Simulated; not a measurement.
# TaBr2: a trial structure relaxed, part 2 of 4

Aim: relax a trial structure of TaBr2 and see where it ends.

DFT PBE, scalar-relativistic, plane waves, PAW.

## (4) A loose first relaxation

File input.yaml:

```yaml
crystal:
  lattice:
    - [4.34079733, 0.0, 0.0]
    - [0.0, 4.34079733, 0.0]
    - [0.0, 0.0, 4.95424964]
  atoms:
    - { symbol: Ta, position: [0.5, 0.5, 0.0], spin: 1.0 }
    - { symbol: Br, position: [0.0, 0.0, 0.5] }
    - { symbol: Br, position: [0.0, 0.0, 0.0] }
basis:
  ecutwfc: 420
kpoints:
  mp_grid: { grid: [4, 4, 4] }
hamiltonian:
  xc: pbe
scf:
  occupations: { method: gaussian, width: 0.1 }
  lower_state_search: "off"
output:
  forces: true
  stress: true
  eigenvalues: true
  populations: true
magnetization:
  spin_polarized: true
relax:
  adjacent_minimum: "off"
  f_tol: 0.04
  max_steps: 70
  cell: { stress_tol: 0.4 }
```

On the command line:

```sh
> dft run input.yaml --threads 1 --pin off --max-ram 2560MiB --backend cpu --events-out ev --progress --plain --runs-dir out
```

Log:

```text
Warning: RAYON_NUM_THREADS=1 ignored (pool sized by the plan → 1); use --threads N
Engine: dft, aarch64-unknown-linux-gnu
Pseudopotentials: kind: paw
Pseudopotential: Ta, paw, valence charge 13, recommended cutoff 420 eV (normal), Ta.paw
Pseudopotential: Br, paw, valence charge 7, recommended cutoff 420 eV (normal), Br.paw
Functional definition: PBE
  parameter kappa = 0.804
  parameter beta = 0.06672455060314922
  exchange = pbe_x(kappa = kappa, mu = beta*pi^2/3)
  correlation = pbe_c(beta = beta)
Crystal: 3 atoms, lattice volume = 93.351 Å³
Basis set: ecut = 420 eV, 1785 PW (Γ), exchange–correlation on 60×60×72 points (8 copies of the dense FFT grid, shifted against one another)
Bands: 18, of which v1, the nominal top of the filled ones, is band 14 counted from 1 (13 counted from 0)
Symmetry: 16 space group operations
Space group: P4/mmm (ITA 123), of the structure as read, at distance tolerance 4.5e-5 Å
Magnetic group: BNS 123.339 (UNI 999), of the structure as read, at distance tolerance 4.5e-5 Å
k-points: 18 of 64
Non-local potential: Ta, projectors of the file, l = 0: 3, l = 1: 2, l = 2: 2, l = 3: 1
Non-local potential: Br, projectors of the file, l = 0: 2, l = 1: 2, l = 2: 2
PAW form: soft (Blöchl's): semilocal exchange-correlation on the pseudo side does not see the compensation charge
PAW one-centre angular grid: Ta, 590 points (default); XC on 64 Gauss nodes
PAW one-centre angular grid: Br, 110 points (default); XC on 64 Gauss nodes
Initial density: superposition of atomic densities (chi_scale 0.1, normalization cell, long waves kept (reshape's long-wave potential 0.01 eV rms))
Starting moments: Σ|m| = 1 μB on 1 of 3 sites
Initial wavefunctions: pseudopotential atomic-orbital guess
Functional: x = pbe(κ = 0.804, μ = 0.2195149727645171), c = pbe(β = 0.06672455060314922)
SCF iter   1: F=—  HF=-15496.405094 eV  |F-HF|=—  |Δ(HF+E_count)|=         —  Δρ=6.64e-2 (↑6.64e-2 ↓4.78e-2)  dr2=3.58e1  dr2_m=2.50e-1  M=1.991 μB ∫|m|=2.075 μB  β_m=1.00  ethr=3.10e-3  ⟨swp⟩=6.0  Hψ=3196  notcnv=0
preconditioner: auto → Kerker (q_TF=auto, 2.219 Å⁻¹)  [metal: Δε(μ)=0.049 eV  Ē_g=5.834 eV  σ=0.100 eV  W_gap=0.27  n_scr=18 (ndim 8)  ℏωp=16.8 eV  f_vac=0.000  D(μ)=7.85/eV (n_scr^D=90)]
spin=Collinear: Kerker preconditioning applied to the charge; magnetization (m = ρ↑ − ρ↓) channel mixes plain (no charge-response kernel on spin).
SCF iter   2: F=—  HF=-15493.141590 eV  |F-HF|=—  |Δ(HF+E_count)|=    3.26e0  Δρ=3.46e-2 (↑3.46e-2 ↓1.68e-2)  dr2=3.74e0  dr2_m=3.23e-1  M=3.292 μB ∫|m|=3.308 μB  β_m=1.00  ethr=3.10e-3  ⟨swp⟩=6.1  Hψ=5793  notcnv=0
automatic band count: the SCF goes on with 22 bands, as 18 were too few: the levels above may hold too much charge
SCF iter   3: F=—  HF=-15492.892694 eV  |F-HF|=—  |Δ(HF+E_count)|=   2.49e-1  Δρ=1.91e-2 (↑1.91e-2 ↓1.01e-2)  dr2=1.46e0  dr2_m=6.55e-2  M=3.906 μB ∫|m|=3.918 μB  β_m=1.00  ethr=3.10e-3  ⟨swp⟩=2.4  Hψ=1482  notcnv=0  defer=76
SCF iter   4: F=—  HF=-15493.018494 eV  |F-HF|=—  |Δ(HF+E_count)|=   1.26e-1  Δρ=3.13e-2 (↑3.13e-2 ↓1.62e-2)  dr2=3.86e0  dr2_m=1.77e-1  M=3.000 μB ∫|m|=3.012 μB  β_m=0.30  ethr=3.10e-3  ⟨swp⟩=3.3  Hψ=1465  notcnv=0  defer=75
SCF iter   5: F=—  HF=-15492.867231 eV  |F-HF|=—  |Δ(HF+E_count)|=   1.51e-1  Δρ=1.58e-2 (↑1.58e-2 ↓7.75e-3)  dr2=1.09e0  dr2_m=4.33e-2  M=4.109 μB ∫|m|=4.123 μB  β_m=1.00  ethr=3.10e-3  ⟨swp⟩=3.4  Hψ=1617  notcnv=0  defer=69
SCF iter   6: F=—  HF=-15492.706633 eV  |F-HF|=—  |Δ(HF+E_count)|=   1.61e-1  Δρ=6.15e-3 (↑6.15e-3 ↓5.96e-3)  dr2=3.51e-1  dr2_m=4.26e-3  M=4.133 μB ∫|m|=4.140 μB  β_m=1.00  ethr=3.10e-3  ⟨swp⟩=1.6  Hψ=1108  notcnv=0  defer=66
SCF iter   7: F=—  HF=-15492.708472 eV  |F-HF|=—  |Δ(HF+E_count)|=   1.84e-3  Δρ=6.15e-3 (↑6.15e-3 ↓4.69e-3)  dr2=3.07e-1  dr2_m=2.01e-3  M=4.159 μB ∫|m|=4.167 μB  β_m=1.00  ethr=1.30e-3  ⟨swp⟩=1.0  Hψ=795  notcnv=0  defer=68
SCF iter   8: F=—  HF=-15492.721027 eV  |F-HF|=—  |Δ(HF+E_count)|=   1.26e-2  Δρ=1.31e-2 (↑1.31e-2 ↓9.24e-3)  dr2=7.69e-1  dr2_m=4.34e-2  M=3.570 μB ∫|m|=3.624 μB  β_m=0.30  ethr=1.14e-3  ⟨swp⟩=2.1  Hψ=1029  notcnv=0  defer=69
SCF iter   9: F=—  HF=-15492.676303 eV  |F-HF|=—  |Δ(HF+E_count)|=   4.47e-2  Δρ=2.35e-3 (↑2.35e-3 ↓7.68e-4)  dr2=6.72e-3  dr2_m=1.49e-3  M=3.881 μB ∫|m|=3.890 μB  β_m=1.00  ethr=1.14e-3  ⟨swp⟩=1.5  Hψ=1047  notcnv=0  defer=64
SCF iter  10: F=—  HF=-15492.676646 eV  |F-HF|=—  |Δ(HF+E_count)|=   3.44e-4  Δρ=9.15e-4 (↑8.93e-4 ↓9.15e-4)  dr2=2.48e-3  dr2_m=1.73e-4  M=3.910 μB ∫|m|=3.917 μB  β_m=1.00  ethr=2.49e-5  ⟨swp⟩=1.5  Hψ=826  notcnv=0  defer=64
SCF iter  11: F=—  HF=-15492.676844 eV  |F-HF|=—  |Δ(HF+E_count)|=   1.97e-4  Δρ=7.71e-4 (↑7.71e-4 ↓4.92e-4)  dr2=1.65e-3  dr2_m=4.71e-5  M=3.894 μB ∫|m|=3.902 μB  β_m=0.30  ethr=9.17e-6  ⟨swp⟩=2.4  Hψ=1112  notcnv=0  defer=64
SCF iter  12: F=—  HF=-15492.676912 eV  |F-HF|=—  |Δ(HF+E_count)|=   6.86e-5  Δρ=7.59e-4 (↑7.59e-4 ↓6.70e-4)  dr2=3.92e-3  dr2_m=8.50e-5  M=3.876 μB ∫|m|=3.884 μB  β_m=0.30  ethr=6.12e-6  ⟨swp⟩=1.0  Hψ=725  notcnv=0  defer=64
SCF iter  13: F=—  HF=-15492.676679 eV  |F-HF|=—  |Δ(HF+E_count)|=   2.34e-4  Δρ=3.83e-4 (↑3.83e-4 ↓1.70e-4)  dr2=1.39e-4  dr2_m=3.18e-5  M=3.907 μB ∫|m|=3.914 μB  β_m=1.00  ethr=6.12e-6  ⟨swp⟩=1.1  Hψ=727  notcnv=0  defer=64
SCF iter  14: F=—  HF=-15492.676711 eV  |F-HF|=—  |Δ(HF+E_count)|=   3.24e-5  Δρ=2.48e-4 (↑2.48e-4 ↓1.96e-4)  dr2=2.99e-4  dr2_m=1.43e-5  M=3.918 μB ∫|m|=3.925 μB  β_m=1.00  ethr=5.14e-7  ⟨swp⟩=2.7  Hψ=1239  notcnv=0  defer=64
SCF iter  15: F=—  HF=-15492.676703 eV  |F-HF|=—  |Δ(HF+E_count)|=   8.51e-6  Δρ=1.88e-4 (↑1.88e-4 ↓6.74e-5)  dr2=5.25e-5  dr2_m=1.05e-5  M=3.912 μB ∫|m|=3.919 μB  β_m=0.30  ethr=5.14e-7  ⟨swp⟩=2.0  Hψ=929  notcnv=0  defer=64
Mixer restart at iter 15: flushing history
spin-set hold released at iteration 15 (site moments' squared step at or under half its running peak, from the soft ceiling on): the magnetisation degrees of freedom join the quasi-Newton model from the next iteration; the mixer history was flushed
SCF iter  16: F=—  HF=-15492.676712 eV  |F-HF|=—  |Δ(HF+E_count)|=   9.40e-6  Δρ=6.59e-5 (↑5.36e-5 ↓6.59e-5)  dr2=7.10e-6  dr2_m=1.71e-6  M=3.915 μB ∫|m|=3.922 μB  β_m=0.36  ethr=1.94e-7  ⟨swp⟩=1.1  Hψ=729  notcnv=0  defer=64
SCF iter  17: F=—  HF=-15492.676714 eV  |F-HF|=—  |Δ(HF+E_count)|=   2.28e-6  Δρ=4.87e-5 (↑4.87e-5 ↓3.85e-5)  dr2=2.85e-6  dr2_m=1.09e-6  M=3.915 μB ∫|m|=3.922 μB  β_m=0.67  ethr=2.63e-8  ⟨swp⟩=1.1  Hψ=726  notcnv=0  defer=64
SCF iter  18: F=—  HF=-15492.676718 eV  |F-HF|=—  |Δ(HF+E_count)|=   3.13e-6  Δρ=1.65e-5 (↑1.65e-5 ↓1.46e-5)  dr2=4.98e-7  dr2_m=1.36e-7  M=3.916 μB ∫|m|=3.923 μB  β_m=0.83  ethr=1.06e-8  ⟨swp⟩=2.2  Hψ=1133  notcnv=0  defer=64
SCF iter  19: F=—  HF=-15492.676718 eV  |F-HF|=—  |Δ(HF+E_count)|=   8.43e-7  Δρ=9.06e-6 (↑7.10e-6 ↓9.06e-6)  dr2=1.41e-7  dr2_m=4.19e-8  M=3.917 μB ∫|m|=3.924 μB  β_m=0.92  ethr=1.84e-9  ⟨swp⟩=2.0  Hψ=1104  notcnv=0  defer=64
iter 20 did not close the SCF: its close was put off for a magnetic moment that had not settled (scf_convergence_deferred on its scf_iter line)
SCF iter  20: F=-15492.676718 eV  HF=-15492.676718 eV  |F-HF|=2.53e-8  |Δ(HF+E_count)|=   7.73e-8  Δρ=5.01e-6 (↑4.29e-6 ↓5.01e-6)  dr2=4.63e-8  dr2_m=1.43e-8  M=3.917 μB ∫|m|=3.924 μB  β_m=0.96  ethr=3.70e-10  ⟨swp⟩=10.3  Hψ=3603  notcnv=0
iter 21 did not close the SCF: its close was put off until two iterations running show no level that it waits for move by more than its bar (scf_convergence_deferred on its scf_iter line)
SCF iter  21: F=-15492.676719 eV  HF=-15492.676719 eV  |F-HF|=3.49e-9  |Δ(HF+E_count)|=   2.39e-8  Δρ=1.82e-6 (↑1.50e-6 ↓1.82e-6)  dr2=1.64e-9  dr2_m=2.19e-9  M=3.918 μB ∫|m|=3.924 μB  β_m=0.98  ethr=1.72e-10  ⟨swp⟩=2.7  Hψ=2527  notcnv=0
SCF iter  22: F=-15492.676719 eV  HF=-15492.676719 eV  |F-HF|=6.91e-10  |Δ(HF+E_count)|=   8.55e-9  Δρ=5.77e-7 (↑5.30e-7 ↓5.77e-7)  dr2=6.87e-10  dr2_m=1.92e-10  M=3.918 μB ∫|m|=3.925 μB  ethr=6.06e-12  ⟨swp⟩=1.4  Hψ=2326  notcnv=0
SCF 1 converged in 22 iterations: F = -15492.676719 eV  dr2 = 6.87e-10
relax step   1: F+E_penalty+E_count = -15492.67671852 eV  Δ(F+E_penalty+E_count) = +0.000e0 eV  max|allowed force component| = 1.356e-28 eV/Å  Δτ_max = 0.0000 Å  P = +3.612 GPa  Ω = 93.351 Å³  (22 SCF iters, dr2 threshold 1.00e-7 eV, accepted)
[... from here on, the SCF cycles and remarks between the steps are left out ...]
relax step   2: F+E_penalty+E_count = -15493.29414849 eV  Δ(F+E_penalty+E_count) = -6.174e-1 eV  max|allowed force component| = 2.038e-30 eV/Å  Δτ_max = 0.0000 Å  P = +1.829 GPa  Ω = 95.223 Å³  energy of the carried Pulay correction = -2.295e-4 eV  (13 SCF iters, dr2 threshold 3.00e-7 eV, accepted)
relax step   3: F+E_penalty+E_count = -15493.89337276 eV  Δ(F+E_penalty+E_count) = -5.992e-1 eV  max|allowed force component| = 1.880e-29 eV/Å  Δτ_max = 0.0000 Å  P = +0.198 GPa  Ω = 94.615 Å³  energy of the carried Pulay correction = -1.888e-4 eV  (10 SCF iters, dr2 threshold 3.00e-7 eV, accepted)
relax step   4: F+E_penalty+E_count = -15494.42595082 eV  Δ(F+E_penalty+E_count) = -5.326e-1 eV  max|allowed force component| = 8.104e-29 eV/Å  Δτ_max = 0.0000 Å  P = -1.478 GPa  Ω = 91.980 Å³  energy of the carried Pulay correction = +7.700e-5 eV  (12 SCF iters, dr2 threshold 3.00e-7 eV, accepted)
relax step   5: F+E_penalty+E_count = -15494.81924812 eV  Δ(F+E_penalty+E_count) = -3.933e-1 eV  max|allowed force component| = 6.319e-30 eV/Å  Δτ_max = 0.0000 Å  P = +0.682 GPa  Ω = 86.124 Å³  energy of the carried Pulay correction = +7.310e-4 eV  (10 SCF iters, dr2 threshold 3.00e-7 eV, accepted)
relax step   6: F+E_penalty+E_count = -15494.90655824 eV  Δ(F+E_penalty+E_count) = -8.731e-2 eV  max|allowed force component| = 8.539e-29 eV/Å  Δτ_max = 0.0000 Å  P = +3.338 GPa  Ω = 82.491 Å³  energy of the carried Pulay correction = +1.153e-3 eV  (9 SCF iters, dr2 threshold 3.00e-7 eV, accepted)
relax step   7: F+E_penalty+E_count = -15494.97586802 eV  Δ(F+E_penalty+E_count) = -6.931e-2 eV  max|allowed force component| = 1.098e-29 eV/Å  Δτ_max = 0.0000 Å  P = +0.194 GPa  Ω = 88.942 Å³  energy of the carried Pulay correction = +3.513e-4 eV  (11 SCF iters, dr2 threshold 3.00e-7 eV, accepted)
relax step   8: F+E_penalty+E_count = -15494.97808362 eV  Δ(F+E_penalty+E_count) = -2.216e-3 eV  max|allowed force component| = 1.085e-29 eV/Å  Δτ_max = 0.0000 Å  P = +0.028 GPa  Ω = 89.857 Å³  energy of the carried Pulay correction = +2.371e-4 eV  (7 SCF iters, dr2 threshold 3.00e-7 eV, accepted)
relax step   9: F+E_penalty+E_count = -15495.01827010 eV  Δ(F+E_penalty+E_count) = -4.019e-2 eV  max|allowed force component| = 1.078e-29 eV/Å  Δτ_max = 0.0000 Å  P = +0.573 GPa  Ω = 89.857 Å³  stress off target by 1.62e0 GPa  SCF on the basis re-selected at this cell (its energy is not comparable with the rows above)  (7 SCF iters)
relax step  10: F+E_penalty+E_count = -15495.04007363 eV  Δ(F+E_penalty+E_count) = -2.180e-2 eV  max|allowed force component| = 2.038e-30 eV/Å  Δτ_max = 0.0000 Å  P = +0.342 GPa  Ω = 92.896 Å³  energy of the carried Pulay correction = -3.255e-4 eV  (9 SCF iters, dr2 threshold 3.00e-7 eV, accepted)
relax step  11: F+E_penalty+E_count = -15495.03994988 eV  Δ(F+E_penalty+E_count) = +1.238e-4 eV  max|allowed force component| = 8.968e-29 eV/Å  Δτ_max = 0.0000 Å  P = -0.245 GPa  Ω = 96.118 Å³  energy of the carried Pulay correction = -6.618e-4 eV  (7 SCF iters, dr2 threshold 3.00e-7 eV, accepted)
relax step  12: F+E_penalty+E_count = -15495.04182784 eV  Δ(F+E_penalty+E_count) = -1.878e-3 eV  max|allowed force component| = 9.407e-29 eV/Å  Δτ_max = 0.0000 Å  P = -0.004 GPa  Ω = 94.617 Å³  energy of the carried Pulay correction = -5.067e-4 eV  (8 SCF iters, accepted)
relax step  13: F+E_penalty+E_count = -15495.04242776 eV  Δ(F+E_penalty+E_count) = -5.999e-4 eV  max|allowed force component| = 9.006e-29 eV/Å  Δτ_max = 0.0000 Å  P = -0.000 GPa  Ω = 94.617 Å³  stress off target by 9.65e-3 GPa  SCF on the basis re-selected at this cell (its energy is not comparable with the rows above)  (6 SCF iters)
basis re-selected at this cell: Δ(F+E_penalty+E_count) = -5.999e-4 eV, ΔP = +0.003 GPa vs the last step (what re-selecting the basis moved, of the pressure what is left beyond the Pulay correction that the steps carried, after the strain that the cell walked since its last selection, with what the two solves' SCF thresholds leave and, on support functions, any second-order correction that the steps lacked; it is no measure of the basis error at this ecutwfc). The dense FFT grid was sized anew with the basis: this SCF ran on 25×25×48 points, the steps before it on 25×25×45, so part of this shift can come from that change (see relax.cell in the input reference). This SCF's stress stands 9.65e-3 GPa from its target on what of the cell is left free (relax.cell.stress_tol is 4.00e-1 GPa) and its largest allowed force component is 9.01e-29 eV/Å (relax.f_tol is 4.00e-2 eV/Å): within both
SCF converged after 6 iterations
an eigenvalue changed by more than its tolerance at an iteration that met the thresholds in force, so the SCF went on 1 time: the last check found none over its tolerance
Magnetization: 2.2336 μB (14.6168 up, 12.3832 down)
Absolute magnetization: 2.9249 μB (∫|ρ↑−ρ↓|, with the PAW one-centre terms)
Spin contamination: 0.3730 ħ² per cell (⟨S²⟩ above its minimum at these occupations)
Per-site moments (μB) at R_I (Å): [(1.4234083267211475, 1.0904417623392169), (-0.323212165379842, 1.3962889028190082), (0.038158928866910365, 1.0904417623392169)]
Free energy (F): -15495.042428 eV
Harris-Foulkes:  -15495.042428 eV  (|F-HF|=2.23e-9)
Internal energy: -15495.022366 eV  (E = F + TS)
E sigma→0 (E₀):  -15495.032397 eV
Entropy (-TS):   -0.020062 eV (-6.687 meV/atom)
Fermi energy:    5.541185 eV
--- Per-component energies (eV) ---
  E_band       = -309.810712
  E_kinetic    = 631.286124
  E_local      = -1848.329125  (includes V_loc(G=0)·N_el)
  E_nonlocal   = 155.231523
  E_hartree    = 647.036922
  E_xc         = -743.550257
  E_vxc        = -406.264290  (∫ρ·V_xc dr)
  E_paw        = -12890.024855  (= ΣΔE_a)
  E_vpaw       = -135.809186  (= ΣTr[D̂ρ^β])
  E_aug_tail   = 0.000149  (compensation charges beyond the density's cutoff)
  E_ewald      = -1446.672847
  E_smearing   = -0.020062  (= −TS)
  E_closure    = -0.000000  (closes the sum)
  Σ components = -15495.042428   (vs F -15495.042428, Δ=0.00e0)
--- Forces (eV/Å), atoms counted from 1 ---
  atom   1  Ta     0.00000000    -0.00000000    -0.00000000
  atom   2  Br    -0.00000000    -0.00000000     0.00000000
  atom   3  Br     0.00000000    -0.00000000     0.00000000
  max |Σ_I F_I| component: 1.28e-28 eV/Å
--- Stress (GPa, compression-positive) ---
        0.004556       0.000000       0.000000
        0.000000       0.004556       0.000000
        0.000000       0.000000      -0.009649
  P = ⅓ Tr σ = -0.0002 GPa (-0.002 kbar)
--- Band table (eV; the first three rows and the last of 36) ---
  k-point 0 ↑: bands = ["-63.6682", "-30.3587", "-30.3587", "-30.2623", "-12.6786", "-7.6756", "-0.2329", "0.2389", "0.2389", "2.3829", "4.3496", "4.4262", "4.6978", "5.3431", "5.3431", "5.4637", "5.5177", "5.5177", "10.5890", "12.3444", "13.8317", "14.7102"]
  k-point 1 ↑: bands = ["-63.6682", "-30.3587", "-30.3587", "-30.2623", "-12.6767", "-7.6924", "-0.0366", "0.2406", "0.2406", "2.3835", "3.5687", "4.4263", "5.1843", "5.1866", "5.1866", "5.5513", "5.6830", "5.6830", "9.8064", "13.5489", "14.2563", "14.5016"]
  k-point 2 ↑: bands = ["-63.6683", "-30.3587", "-30.3587", "-30.2623", "-12.6747", "-7.7091", "0.1996", "0.2423", "0.2423", "2.3840", "3.0501", "4.4263", "5.0989", "5.0989", "5.3065", "5.7184", "5.7796", "5.7796", "9.3065", "14.0200", "14.5388", "15.6543"]
  k-point 17 ↓: bands = ["-62.9144", "-29.5082", "-29.5082", "-28.8867", "-12.1502", "-7.5725", "-1.1093", "-1.1093", "1.0285", "3.4845", "3.4845", "4.3805", "5.8649", "5.8649", "6.4015", "7.5972", "7.6825", "7.8015", "11.1719", "12.8932", "12.8932", "15.6274"]
--- Relaxed structure (11 steps of the walk, 11 accepted, 2 SCFs on fresh bases) ---
  F+E_penalty+E_count = -15495.04242776 eV   max|allowed force component| = 9.006e-29 eV/Å   (the final SCF, on the basis selected at the relaxed cell)
  cell:  # Å, volume = 94.6168 Å³
    - [3.7384667376439755, 4.008331403094003e-33, 0.0]
    - [4.008331403094003e-33, 3.7384667376439755, 0.0]
    - [0.0, 0.0, 6.769885589425496]
  atoms:
    - { symbol: Ta, position: [0.49999999999999994, 0.49999999999999994, 0.0] }
    - { symbol: Br, position: [4.721333574752072e-35, -2.416993495647343e-35, 0.5000000000000001] }
    - { symbol: Br, position: [-8.888065713891404e-35, 2.940543027867479e-35, 0.0] }
--- Löwdin populations: 3 sites ---
  site symbol       q [e]    m [muB]
     0     Ta     12.6033     2.5125
     1     Br      7.4356    -0.3442
     2     Br      6.7948     0.0049
  spilling = 0.006159 (of n_electrons = 27.000000)
```

It took 69 s on 1 thread of Arm Neoverse V2, shared host; peak memory 0.37 GiB.

Relaxation path:

| step | energy from step 1 (eV/cell) | largest force component (eV/Å) | pressure (GPa) | volume (Å³) |
| --- | --- | --- | --- | --- |
| 1 | 0.0000 | 0.0000 | 3.61 | 93.35 |
| 2 | -0.6174 | 0.0000 | 1.83 | 95.22 |
| 3 | -1.2167 | 0.0000 | 0.20 | 94.62 |
| 4 | -1.7492 | 0.0000 | -1.48 | 91.98 |
| 5 | -2.1425 | 0.0000 | 0.68 | 86.12 |
| 6 | -2.2298 | 0.0000 | 3.34 | 82.49 |
| 7 | -2.2991 | 0.0000 | 0.19 | 88.94 |
| 8 | -2.3014 | 0.0000 | 0.03 | 89.86 |
| 9 | -2.3416 | 0.0000 | 0.57 | 89.86 |
| 10 | -2.3634 | 0.0000 | 0.34 | 92.90 |
| 11 | -2.3632 | 0.0000 | -0.24 | 96.12 |
| 12 | -2.3651 | 0.0000 | 0.00 | 94.62 |
| 13 | -2.3657 | 0.0000 | 0.00 | 94.62 |

Step 1 is the start. Steps 9, 13 each repeat the geometry before them on a plane-wave basis chosen anew, so the energy can jump there without any move.

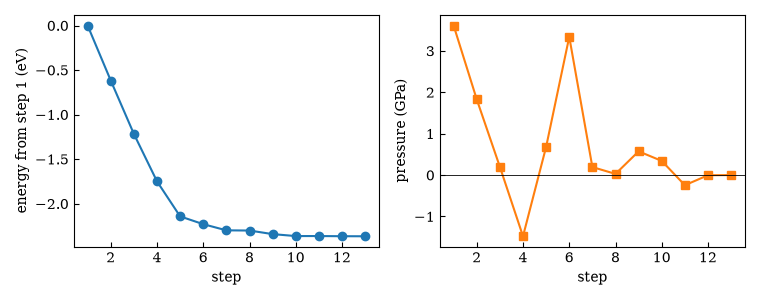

Energy and pressure along the relaxation.

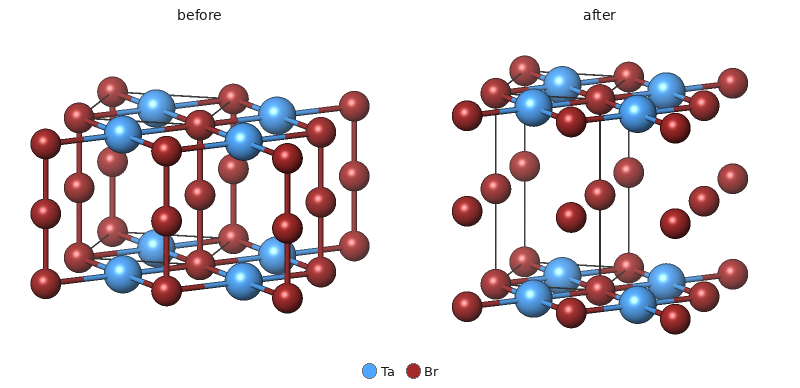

Before and after, at one scale.

|  | before | after | change |
| --- | --- | --- | --- |
| a (Å) | 4.341 | 3.738 | -13.9 % |
| b (Å) | 4.341 | 3.738 | -13.9 % |
| c (Å) | 4.954 | 6.770 | +36.6 % |
| volume (Å³/atom) | 31.12 | 31.54 | +1.4 % |
| shortest distance (Å) | 2.477 | 2.643 | +6.7 % |
| space group (0.01 Å) | P4/mmm | P4/mmm | same |

The run keeps the 16 symmetry operations of the start, so it could not have lowered the symmetry.

Site by site:

```csv
atom,moment in the atom's sphere (μB),Löwdin electrons
Ta1,1.42,12.60
Br2,-0.32,7.44
Br3,0.04,6.79
```

The Löwdin counts miss 0.17 of the 27 electrons, which the atomic orbitals do not span, so they are no charges.

## (5) Coarse relaxation, continued

The end of the coarse run is made exact in the group found at a tolerance of 0.06 Å and reduced to its primitive cell.

File input.yaml:

```yaml
crystal:
  lattice:
    - [3.7384667376, 0.0, 0.0]
    - [0.0, 3.7384667376, 0.0]
    - [0.0, 0.0, 6.7698855894]
  atoms:
    - { symbol: Ta, position: [0.5, 0.5, 0.0], spin: 1.57 }
    - { symbol: Br, position: [0.0, 0.0, 0.5], spin: -0.36 }
    - { symbol: Br, position: [0.0, 0.0, 0.0] }
basis:
  ecutwfc: 420
kpoints:
  mp_grid: { grid: [6, 6, 4] }
hamiltonian:
  xc: pbe
scf:
  occupations: { method: gaussian, width: 0.1 }
  lower_state_search: "off"
output:
  forces: true
  stress: true
  eigenvalues: true
  populations: true
magnetization:
  spin_polarized: true
relax:
  adjacent_minimum: "off"
  f_tol: 0.04
  max_steps: 70
  cell: { stress_tol: 0.4 }
```

On the command line:

```sh
> dft run input.yaml --threads 1 --pin off --max-ram 2560MiB --backend cpu --events-out ev --progress --plain --runs-dir out
```

Log (excerpt; [...] marks lines left out):

```text
[...]
relax step   4: F+E_penalty+E_count = -15495.00987781 eV  Δ(F+E_penalty+E_count) = +2.998e-4 eV  max|allowed force component| = 1.114e-28 eV/Å  Δτ_max = 0.0000 Å  P = +0.034 GPa  Ω = 91.800 Å³  stress off target by 4.39e-2 GPa  SCF on the basis re-selected at this cell (its energy is not [...]
SCF converged after 6 iterations
Magnetization: 2.2196 μB (14.6098 up, 12.3902 down)
[...]
    - [0.0, 0.0, 6.627858682140488]
  atoms:
    - { symbol: Ta, position: [0.49999999999999994, 0.49999999999999994, 0.0] }
    - { symbol: Br, position: [1.4220720660288407e-35, -1.07326193662554e-35, 0.49999999999999994] }
    - { symbol: Br, position: [-1.5079330209588838e-34, -7.51283355637878e-36, 0.0] }
--- Löwdin populations: 3 sites ---
  site symbol       q [e]    m [muB]
     0     Ta     12.6100     2.4638
     1     Br      7.4532    -0.2697
     2     Br      6.7629    -0.0325
  spilling = 0.006439 (of n_electrons = 27.000000)
```

Run time: 33 s. Hardware: 1 thread of Arm Neoverse V2, shared host; peak memory 0.4 GiB.

Per atom:

```csv
atom,moment in the atom's sphere (μB),Löwdin electrons
Ta1,1.39,12.61
Br2,-0.25,7.45
Br3,0.01,6.76
```

The Löwdin counts miss 0.17 of the 27 electrons, which the atomic orbitals do not span, so they are no charges.

(Part 2 of 4 ends here.)
